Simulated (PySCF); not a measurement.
**SiHSBr$_{3}$: geometry relaxation**

System: SiHSBr$_{3}$ (Br3Si(SH)), SMILES S[Si](Br)(Br)Br.
Method: PBE0-D3(BJ)/def2-TZVP geometry optimisation, gas phase (PySCF 2.14.0).

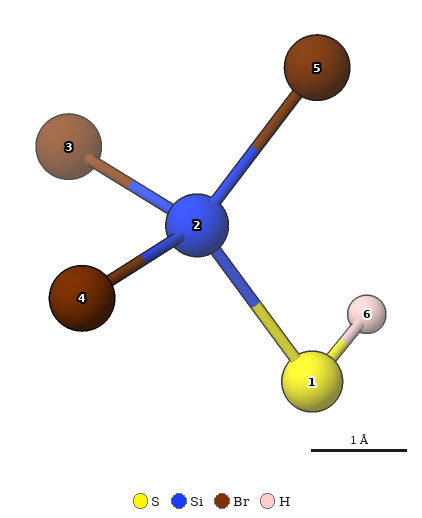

**Figure 1.** The input geometry (ball-and-stick view, seen at a tilt; atoms are numbered from 1 in the order of the input). Bond lengths as drawn: Br–Si 2.18 to 2.22 Å, H–S 1.32 Å and S–Si 2.17 Å.

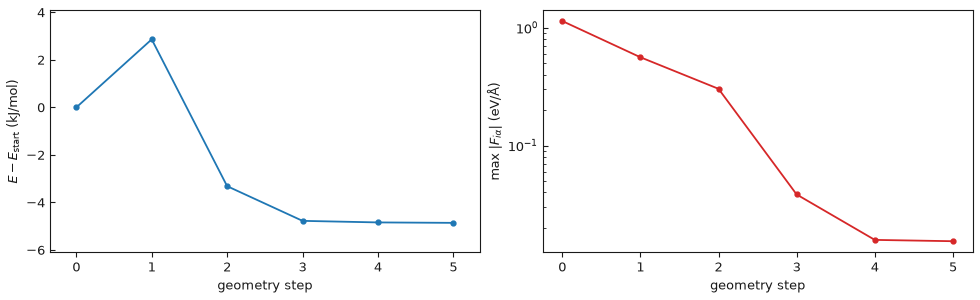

**Figure 2.** Progress of the relaxation, step by step (steps are counted from 0).

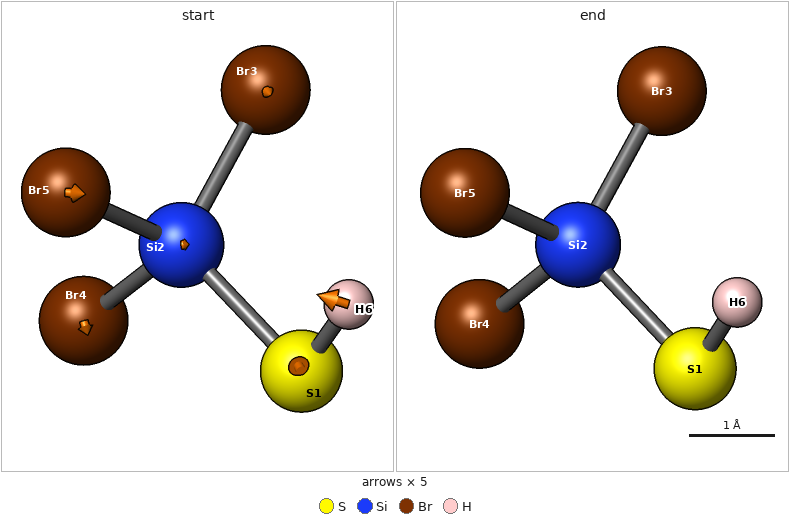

**Figure 3.** Before (left) and after (right) the relaxation, at one scale (ball-and-stick view, seen at a tilt). The orange arrows give the displacements, magnified 5 times. The largest move after the best rigid fit is that of H6, 0.082 Å. Largest moves by element: H 0.082 Å, S 0.069 Å, Br 0.054 Å, Si 0.021 Å. Among the contacts that change: S1–Si2 2.171 → 2.108 Å, S1–H6 1.323 → 1.346 Å, Si2–Br4 2.176 → 2.197 Å, Si2–Br3 2.223 → 2.203 Å. Over 5 geometry steps the energy falls by 4.86 kJ/mol. Largest force component: 1.1 eV/Å at the start, 0.015 eV/Å at the end. (Atoms are counted from 1 in the order of the input.)

These pictures come from the run below.

### Input
```
{"job": {"xc": "PBE0", "basis": "def2-TZVP", "d3": "d3bj", "grid": 2, "shake": 0.01, "kind": "geom"}, "charge": 0, "multiplicity": 1}
S      1.445820    -0.705340    -0.881240
Si    -0.412250     0.006870    -0.012950
Br    -0.541110     2.226060     0.019200
Br    -2.040550    -0.768450    -1.231080
Br    -0.649640    -0.703650     2.069160
H      2.221900    -0.085520    -0.007760
```

The first line tells a small driver script what to run in PySCF; the rest is the geometry in Å.

Run as:
```bash
OMP_NUM_THREADS=1 python <driver script> task.json out
```

### The program's output
```
step   0  E = -8409.81801659  max force = 0.022186
step   1  E = -8409.81692547  max force = 0.010922
step   2  E = -8409.81927847  max force = 0.005891
step   3  E = -8409.81983444  max force = 0.000746
step   4  E = -8409.81985956  max force = 0.000308
step   5  E = -8409.81986657  max force = 0.000299
optimisation converged
```

### Trajectory as extended XYZ (Å, eV, eV/Å), 6 frames, from step=0 to step=5
```
6
Properties=species:S:1:pos:R:3:forces:R:3 step=0 energy=-228842.80441
S     1.4458   -0.7053   -0.8812   -1.1408  -0.0423  -0.1823
Si   -0.4123    0.0069   -0.0129    0.8522   0.1033   0.0584
Br   -0.5411    2.2261    0.0192    0.0921  -0.2952  -0.0035
Br   -2.0406   -0.7684   -1.2311   -0.1255  -0.1505  -0.2035
Br   -0.6496   -0.7036    2.0692    0.0477   0.0571  -0.1365
H     2.2219   -0.0855   -0.0078    0.2743   0.3276   0.4674
6
Properties=species:S:1:pos:R:3:forces:R:3 step=1 energy=-228842.77472
S     0.8485    0.6814   -1.3997    0.5327  -0.2019  -0.1321
Si   -0.2551   -0.2894    0.0945   -0.5617   0.4272   0.1367
Br   -1.3558    1.3192    1.1490   -0.0785  -0.0900   0.1805
Br   -1.6999   -1.5310   -1.0012    0.0534  -0.0945   0.0196
Br    0.7724   -1.4559    1.6449    0.1656  -0.0280  -0.1668
H     1.7107    1.2543   -0.5333   -0.1116  -0.0128  -0.0380
6
Properties=species:S:1:pos:R:3:forces:R:3 step=2 energy=-228842.83874
S     0.8987    0.6389   -1.4075    0.1432  -0.1378   0.0259
Si   -0.2891   -0.2494    0.0906   -0.3030   0.2988   0.0207
Br   -1.4038    1.3200    1.1956    0.0492  -0.1431  -0.0499
Br   -1.6980   -1.5423   -0.9933   -0.0008   0.0044   0.0082
Br    0.7919   -1.4261    1.5941    0.1452  -0.0408  -0.0165
H     1.7209    1.2374   -0.5254   -0.0338   0.0185   0.0116
6
Properties=species:S:1:pos:R:3:forces:R:3 step=3 energy=-228842.85387
S     0.9312    0.6007   -1.4010    0.0120  -0.0177   0.0006
Si   -0.3115   -0.2281    0.0867   -0.0384   0.0283  -0.0108
Br   -1.4235    1.3176    1.2021    0.0126  -0.0349  -0.0320
Br   -1.7109   -1.5383   -0.9879   -0.0184   0.0235   0.0059
Br    0.8245   -1.4055    1.5587    0.0366  -0.0166   0.0262
H     1.7110    1.2320   -0.5044   -0.0044   0.0174   0.0102
6
Properties=species:S:1:pos:R:3:forces:R:3 step=4 energy=-228842.85456
S     0.9383    0.5935   -1.3997    0.0025  -0.0044   0.0028
Si   -0.3118   -0.2291    0.0857    0.0095  -0.0158  -0.0074
Br   -1.4229    1.3153    1.1973   -0.0011   0.0015  -0.0048
Br   -1.7183   -1.5336   -0.9861   -0.0060   0.0112   0.0032
Br    0.8308   -1.4059    1.5576    0.0013  -0.0014   0.0040
H     1.7046    1.2384   -0.5007   -0.0062   0.0089   0.0022
6
Properties=species:S:1:pos:R:3:forces:R:3 step=5 energy=-228842.85475
S     0.9426    0.5890   -1.3990    0.0027  -0.0022   0.0012
Si   -0.3098   -0.2320    0.0851    0.0131  -0.0154  -0.0010
Br   -1.4194    1.3151    1.1935   -0.0020   0.0108   0.0056
Br   -1.7224   -1.5308   -0.9849    0.0008   0.0002  -0.0003
Br    0.8319   -1.4089    1.5587   -0.0094   0.0014  -0.0046
H     1.6978    1.2460   -0.4992   -0.0054   0.0051  -0.0010
```

### Key numbers

- outcome: converged
- total energy: −8409.819867 hartree
- dipole moment: 1.01 D
- point group: C1
- hardware: 1 CPU thread, shared host
- wall time: 5.6 min
- peak memory: 0.99 GiB

Hardware used: one thread of Arm Neoverse N1. The machine was shared with other jobs.
